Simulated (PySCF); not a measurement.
# C₇H₉F: a tour of settings, part 2 of 2

PySCF 2.14.0. Atoms count from 0. Earlier steps stand in the parts before.

### 4 Ultraviolet spectrum: wB97X/6-31G*

The job: settings as JSON, then the geometry in Å.

```
{"job": {"kind": "uv", "xc": "wB97X", "basis": "6-31G*", "nstates": 25, "ntriplets": 2, "tda": false}, "charge": 0, "multiplicity": 1}
C      2.909400    -0.177325     1.199511
C      1.731146    -0.000701     0.602186
C      0.565848    -0.749175     0.983614
C     -0.693235    -0.716363     0.510768
F     -1.538213    -1.589566     1.134070
C     -1.359952     0.053016    -0.529443
C     -2.657863    -0.145934    -0.777060
C     -0.580805     1.064587    -1.314671
H      3.779883     0.385166     0.910613
H      3.040797    -0.890108     1.996523
H      1.650298     0.724166    -0.189726
H      0.730140    -1.458725     1.786670
H     -3.245093    -0.863834    -0.232112
H     -3.170216     0.412485    -1.541373
H     -0.177214     1.833090    -0.657786
H     -1.231007     1.543405    -2.042743
H      0.239087     0.587847    -1.848950
```

Method: TDDFT wB97X/6-31G*, vertical, gas phase, core orbitals frozen in the response.

Standard output:

```text
coarse grid: 14272 points
cycle   1  E = -371.8176228390  dE =  1.425e+00  |g| = 5.635e-01  |ddm| = 3.831e+00
cycle   2  E = -371.8309842327  dE = -1.336e-02  |g| = 5.821e-01  |ddm| = 8.736e-01
cycle   3  E = -371.8889679205  dE = -5.798e-02  |g| = 5.183e-02  |ddm| = 4.320e-01
cycle   4  E = -371.8897865937  dE = -8.187e-04  |g| = 2.322e-02  |ddm| = 9.094e-02
cycle   5  E = -371.8899463959  dE = -1.598e-04  |g| = 6.849e-03  |ddm| = 2.912e-02
cycle   6  E = -371.8899642601  dE = -1.786e-05  |g| = 1.990e-03  |ddm| = 9.973e-03
cycle   7  E = -371.8899670444  dE = -2.784e-06  |g| = 8.525e-04  |ddm| = 4.145e-03
final grid: 138408 points
cycle   8  E = -371.8339011109  dE = -1.064e-04  |g| = 6.937e-03  |ddm| = 3.389e-02
cycle   9  E = -371.8339031184  dE = -2.008e-06  |g| = 7.191e-03  |ddm| = 1.193e-02
cycle  10  E = -371.8339111823  dE = -8.064e-06  |g| = 4.679e-04  |ddm| = 5.281e-03
cycle  11  E = -371.8339112437  dE = -6.131e-08  |g| = 3.420e-04  |ddm| = 8.382e-04
cycle  12  E = -371.8339112732  dE = -2.952e-08  |g| = 5.376e-05  |ddm| = 3.377e-04
cycle  13  E = -371.8339112743  dE = -1.107e-09  |g| = 2.392e-05  |ddm| = 8.799e-05
cycle  14  E = -371.8339112746  dE = -2.747e-10  |g| = 5.191e-06  |ddm| = 4.442e-05
converged SCF energy = -371.8339112746

Static polarisability (au): isotropic 82.975, principal 32.465 65.137 151.321

Singlet excitations
state   eV       nm        f      main configurations
  1   5.1617    240.2   0.97935   H->L 0.98
  2   6.9534    178.3   0.02794   H-1->L 0.86, H->L+1 0.09
  3   7.3400    168.9   0.00209   H->L+1 0.87, H-1->L 0.08
  4   7.6777    161.5   0.00014   H-3->L 0.78, H-4->L 0.12
  5   7.9060    156.8   0.00000   H-4->L 0.70, H-3->L 0.09
  6   7.9904    155.2   0.00142   H->L+4 0.80
  7   7.9979    155.0   0.03614   H-2->L 0.87
  8   8.1918    151.4   0.00013   H-5->L 0.82
  9   8.7857    141.1   0.00069   H->L+2 0.76, H->L+5 0.10
 10   8.8282    140.4   0.03584   H->L+3 0.84, H-1->L+1 0.08
 11   9.1539    135.4   0.00034   H-6->L 0.72
 12   9.3749    132.3   0.00017   H-7->L 0.31, H-9->L 0.29, H-3->L+1 0.09
 13   9.3909    132.0   0.00003   H->L+5 0.67, H->L+2 0.08
 14   9.6684    128.2   0.00003   H->L+6 0.62, H->L+7 0.10
 15   9.7391    127.3   0.15585   H-1->L+1 0.79
 16   9.8796    125.5   0.00020   H-10->L 0.57, H-6->L+1 0.10
 17  10.0137    123.8   0.00798   H->L+7 0.58
 18  10.1118    122.6   0.00280   H-9->L 0.35, H-7->L 0.33
 19  10.5029    118.0   0.00161   H->L+9 0.33, H-1->L+2 0.22, H-1->L+4 0.17
 20  10.5233    117.8   0.05345   H-2->L+1 0.60, H-8->L 0.19
 21  10.5755    117.2   0.10240   H-8->L 0.65, H-2->L+1 0.14, H-1->L+3 0.12
 22  10.5998    117.0   0.00025   H->L+9 0.29, H-1->L+4 0.28, H->L+8 0.13
 23  10.8226    114.6   0.00171   H->L+8 0.53, H-1->L+7 0.09, H-1->L+8 0.09
 24  10.8945    113.8   0.00003   H-3->L+1 0.48, H-7->L 0.16
 25  11.0694    112.0   0.00102   H-4->L+1 0.54

Triplet excitations (Tamm-Dancoff, eV): 2.6558 4.2218
```

It took 90 s on 1 thread, shared host.

The orbitals next to the gap, with their largest atomic shares:

```csv
orbital,eV,atoms
HOMO−3,-12.31,"C1 14 %, C2 12 %, H10 11 %"
HOMO−2,-11.70,"C1 30 %, C2 26 %, C0 17 %"
HOMO−1,-10.39,"C5 30 %, C6 29 %, C1 10 %"
HOMO,-8.07,"C0 24 %, C2 22 %, C6 18 %"
LUMO,0.93,"C6 24 %, C0 21 %, C3 18 %"
LUMO+1,3.59,"C1 28 %, C0 23 %, C5 21 %"
LUMO+2,5.34,"C7 25 %, H10 14 %, H16 12 %"
```

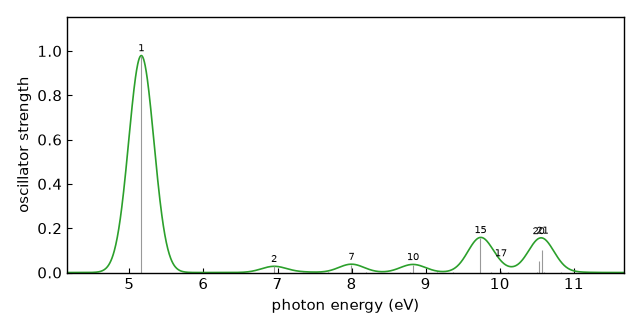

Absorption spectrum from the 25 singlet states computed; above the last one it falls off for lack of states. Lines are broadened to a width of 0.40 eV (Gaussian).

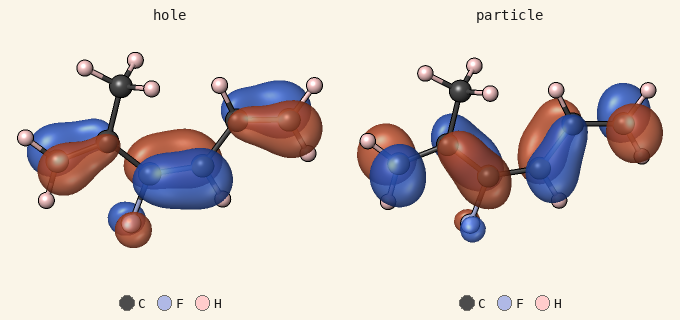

Leading natural transition orbitals of singlet state 1: the electron leaves the hole (left) for the particle orbital (right).

Further results of this job:

| property | computed |
| --- | --- |
| dipole moment (D) | 1.58 |
| polarisability (Å³) | 12.30 |
| HOMO–LUMO gap (eV) | 8.99 |
| −ε(HOMO) (eV) | 8.07 |

### 5 NMR shieldings: wB97X/pcSseg-0 in methanol

The job, as its differences from that of step 4:

```diff
@@ -1,2 +1,2 @@
-{"job": {"kind": "uv", "xc": "wB97X", "basis": "6-31G*", "nstates": 25, "ntriplets": 2, "tda": false}, "charge": 0, "multiplicity": 1}
+{"job": {"kind": "nmr", "xc": "wB97X", "basis": "pcSseg-0", "solvent": "methanol", "pop": true}, "charge": 0, "multiplicity": 1}
 C      2.909400    -0.177325     1.199511
```

Level: GIAO wB97X/pcSseg-0 NMR shielding, non-relativistic, IEF-PCM methanol.

Standard output:

```text
coarse grid: 14272 points
cycle   1  E = -371.0268029012  dE =  1.367e+00  |g| = 5.072e-01  |ddm| = 4.118e+00
cycle   2  E = -371.0483248173  dE = -2.152e-02  |g| = 5.098e-01  |ddm| = 1.109e+00
cycle   3  E = -371.0931079259  dE = -4.478e-02  |g| = 3.960e-02  |ddm| = 4.475e-01
cycle   4  E = -371.0937884111  dE = -6.805e-04  |g| = 1.790e-02  |ddm| = 9.969e-02
cycle   5  E = -371.0938844742  dE = -9.606e-05  |g| = 4.887e-03  |ddm| = 2.434e-02
cycle   6  E = -371.0938975579  dE = -1.308e-05  |g| = 1.558e-03  |ddm| = 1.116e-02
cycle   7  E = -371.0938991729  dE = -1.615e-06  |g| = 6.719e-04  |ddm| = 3.571e-03
final grid: 138408 points
cycle   8  E = -371.0434800881  dE = -5.043e-05  |g| = 3.276e-03  |ddm| = 2.489e-02
cycle   9  E = -371.0434828424  dE = -2.754e-06  |g| = 2.446e-03  |ddm| = 7.278e-03
cycle  10  E = -371.0434839198  dE = -1.077e-06  |g| = 4.510e-04  |ddm| = 2.380e-03
cycle  11  E = -371.0434840060  dE = -8.622e-08  |g| = 1.911e-04  |ddm| = 1.247e-03
cycle  12  E = -371.0434840149  dE = -8.863e-09  |g| = 2.993e-05  |ddm| = 2.401e-04
cycle  13  E = -371.0434840154  dE = -5.092e-10  |g| = 1.707e-05  |ddm| = 8.558e-05
converged SCF energy = -371.0434840154

GIAO shielding tensors (ppm)
atom      isotropic    diamagn.    paramagn.     s11        s22        s33       span
  0 C       60.886     254.627    -193.741    -55.054     66.100    171.613    226.667
  1 C       55.138     259.261    -204.123    -72.105     54.866    182.653    254.759
  2 C       70.591     258.737    -188.146    -16.460     82.465    145.770    162.230
  3 C       20.733     257.446    -236.713    -73.041     58.484     76.755    149.796
  4 F      303.337     471.856    -168.519    223.007    330.582    356.422    133.415
  5 C       50.815     263.631    -212.817    -72.236     59.018    165.661    237.897
  6 C       62.596     252.254    -189.658    -47.252     67.628    167.410    214.661
  7 C      173.357     245.877     -72.520    160.228    169.617    190.225     29.996
  8 H       27.347      28.533      -1.186     24.592     26.805     30.643      6.052
  9 H       27.237      29.706      -2.469     24.251     26.651     30.809      6.557
 10 H       26.144      32.561      -6.417     23.052     23.223     32.157      9.105
 11 H       27.039      32.348      -5.308     24.056     26.087     30.975      6.919
 12 H       27.233      30.489      -3.256     25.065     25.232     31.402      6.337
 13 H       27.292      30.099      -2.807     24.804     26.297     30.774      5.970
 14 H       30.794      30.143       0.651     26.734     29.868     35.781      9.047
 15 H       30.826      31.645      -0.818     26.230     29.954     36.296     10.066
 16 H       30.789      30.146       0.643     26.719     29.868     35.780      9.060
```

Run time: 32 s. Hardware: 1 thread, shared host.

Key values: σ C3 20.7, C5 50.8, C1 55.1, C0 60.9, H10 26.14, H11 27.04 ppm.

### 6 Nuclear shieldings: PBE0/def2-SVP

The job, as its differences from that of step 5:

```diff
@@ -1,2 +1,2 @@
-{"job": {"kind": "nmr", "xc": "wB97X", "basis": "pcSseg-0", "solvent": "methanol", "pop": true}, "charge": 0, "multiplicity": 1}
+{"job": {"kind": "nmr", "xc": "PBE0", "basis": "def2-SVP", "pop": false}, "charge": 0, "multiplicity": 1}
 C      2.909400    -0.177325     1.199511
```

With the program's defaults for keys left out, this is: GIAO PBE0/def2-SVP NMR shielding, non-relativistic, gas phase.

Standard output:

```text
coarse grid: 14272 points
cycle   1  E = -371.1162605235  dE =  9.753e-01  |g| = 5.630e-01  |ddm| = 4.461e+00
cycle   2  E = -371.0614380671  dE =  5.482e-02  |g| = 7.750e-01  |ddm| = 1.218e+00
cycle   3  E = -371.1818721305  dE = -1.204e-01  |g| = 1.230e-01  |ddm| = 7.569e-01
cycle   4  E = -371.1857973155  dE = -3.925e-03  |g| = 4.201e-02  |ddm| = 2.012e-01
cycle   5  E = -371.1862251648  dE = -4.278e-04  |g| = 1.514e-02  |ddm| = 5.690e-02
cycle   6  E = -371.1862769900  dE = -5.183e-05  |g| = 2.788e-03  |ddm| = 1.610e-02
cycle   7  E = -371.1862786928  dE = -1.703e-06  |g| = 1.076e-03  |ddm| = 4.002e-03
final grid: 138408 points
cycle   8  E = -371.2420638982  dE = -4.087e-05  |g| = 8.394e-03  |ddm| = 5.029e-02
cycle   9  E = -371.2420578460  dE =  6.052e-06  |g| = 1.020e-02  |ddm| = 2.035e-02
cycle  10  E = -371.2420818767  dE = -2.403e-05  |g| = 1.774e-03  |ddm| = 1.172e-02
cycle  11  E = -371.2420825343  dE = -6.576e-07  |g| = 3.022e-04  |ddm| = 1.977e-03
cycle  12  E = -371.2420825549  dE = -2.057e-08  |g| = 1.433e-04  |ddm| = 5.014e-04
cycle  13  E = -371.2420825603  dE = -5.414e-09  |g| = 2.827e-05  |ddm| = 1.885e-04
cycle  14  E = -371.2420825605  dE = -1.689e-10  |g| = 1.175e-05  |ddm| = 3.763e-05
converged SCF energy = -371.2420825605

GIAO shielding tensors (ppm)
atom      isotropic    diamagn.    paramagn.     s11        s22        s33       span
  0 C       77.091     250.097    -173.007    -20.251     81.257    170.266    190.517
  1 C       66.431     256.174    -189.744    -43.033     63.287    179.038    222.070
  2 C       81.777     255.149    -173.372      9.763     87.554    148.015    138.252
  3 C       36.509     250.791    -214.282    -42.549     63.299     88.778    131.327
  4 F      296.321     471.622    -175.301    225.023    321.036    342.903    117.879
  5 C       60.941     256.737    -195.796    -44.782     63.521    164.085    208.867
  6 C       76.225     249.093    -172.868    -16.963     78.430    167.209    184.173
  7 C      173.690     248.945     -75.255    161.136    172.644    187.291     26.155
  8 H       26.645      29.781      -3.136     24.002     25.724     30.210      6.208
  9 H       26.498      31.242      -4.744     23.515     25.789     30.188      6.673
 10 H       24.866      36.084     -11.217     21.578     21.751     31.271      9.693
 11 H       25.719      33.485      -7.767     23.064     23.920     30.171      7.107
 12 H       26.088      31.814      -5.726     23.743     23.887     30.634      6.890
 13 H       26.574      30.253      -3.679     23.844     25.577     30.300      6.456
 14 H       29.661      32.308      -2.647     25.949     28.687     34.348      8.399
 15 H       29.911      29.995      -0.084     25.686     29.255     34.793      9.107
 16 H       29.657      32.316      -2.659     25.934     28.687     34.349      8.415
```

It took 40 s on 1 thread, shared host.

Key values: δ C3 159.6, C5 135.2, C1 129.7, C6 119.9, H10 6.94, H11 6.09 ppm.

### 7 Run by run: NMR shifts

Isotropic shieldings (ppm) of some atoms, chosen among heavy atoms and hydrogens apart, with basis size and wall time:

```
                       run    C3    C1    C0     C7    H10    H11     F4  functions     time
             OLYP/pcSseg-1  22.2  51.5  65.4  158.6  24.78  25.62  258.7        181  1.8 min
wB97X/pcSseg-0 in methanol  20.7  55.1  60.9  173.4  26.14  27.04  303.3         90     32 s
             PBE0/def2-SVP  36.5  66.4  77.1  173.7  24.87  25.72  296.3        157     40 s
```

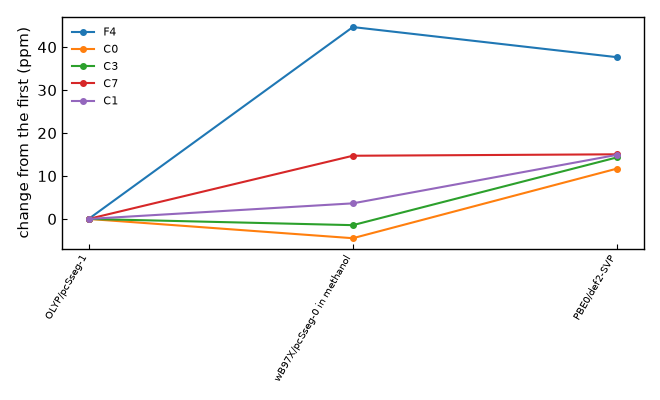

How five of the tabulated atoms move from run to run.

### 8 Results

The summary covers parts 1 to 2.

```
                                                              quantity                                               value
                                13C shifts against TMS (OLYP/pcSseg-1)  161.1, 136.9, 131.8, 117.9, 117.5, 115.3, 24.7 ppm
1H shifts against TMS (OLYP/pcSseg-1, means over atoms taken as alike)        6.97, 6.12, 5.75, 5.38, 5.28, 5.26, 2.20 ppm
                              19F shifts against CFCl3 (OLYP/pcSseg-1)                                          -110.8 ppm
                                 surface potential, least and greatest                                  -0.77 V and 0.83 V
                                         lowest singlet (wB97X/6-31G*)                         5.16 eV (240 nm), f = 0.979
                                                        lowest triplet                                             2.66 eV
                                          range of the shielding of F4                                  258.7 to 303.3 ppm
                                         property runs in this session     5, of which 0 failed and 1 gave unsound results
```

Single values in the summary come from the first run of each kind that ended normally (OLYP/pcSseg-1; wB97X/6-31G*), which need not be the best level. At OLYP/pcSseg-1: The widest tensor belongs to C1: span 217 ppm, with a paramagnetic part of -204 ppm. At OLYP/pcSseg-1, counted by nearest atom on the grid, the HOMO lies on C0, C2, C3 about 18 % each; C6 14 %, the LUMO on C0, C3, C6 about 17 % each; C2 13 %. The first singlet state (HOMO→LUMO 0.98) lies at 5.16 eV and is bright. The lowest triplet lies 2.51 eV below the lowest singlet (triplets in Tamm-Dancoff, singlets in full TDDFT). In ppm, F4 moves most: its shielding spreads over 44.7 ppm, from 258.7 (OLYP/pcSseg-1) to 303.3 (wB97X/pcSseg-0 in methanol).
